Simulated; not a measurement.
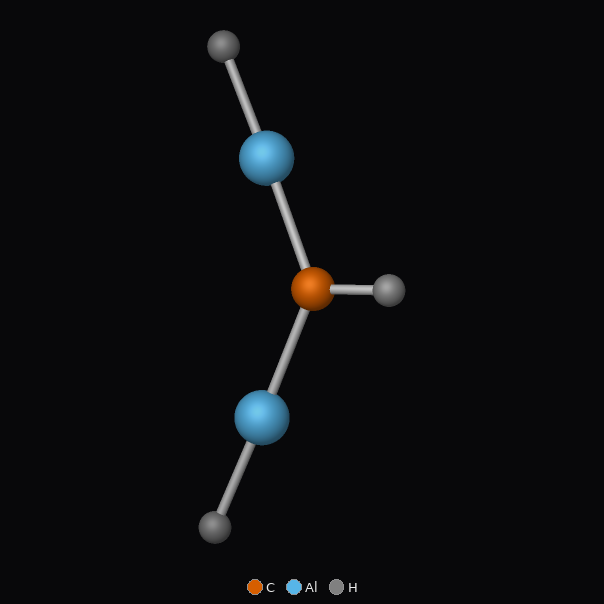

The species has charge +1 and is a spin singlet. The computed structure is the end point of a PBE0-D4/def2-TZVP optimisation. No frequency run is at hand to confirm it as a minimum. Level of theory: RKS PBE0-D4/def2-TZVPP.

**Estimate the HOMO energy (Kohn–Sham orbital).**

−11.28 eV.

**What is the HOMO–LUMO gap?**

4.93 eV.

Timing: the PBE0-D4/def2-TZVPP run behind this (6 atoms in its input) took 1.5 s of wall time on 2 threads of Arm Neoverse V2. The host was shared, so the time is rough. The program was a development build.
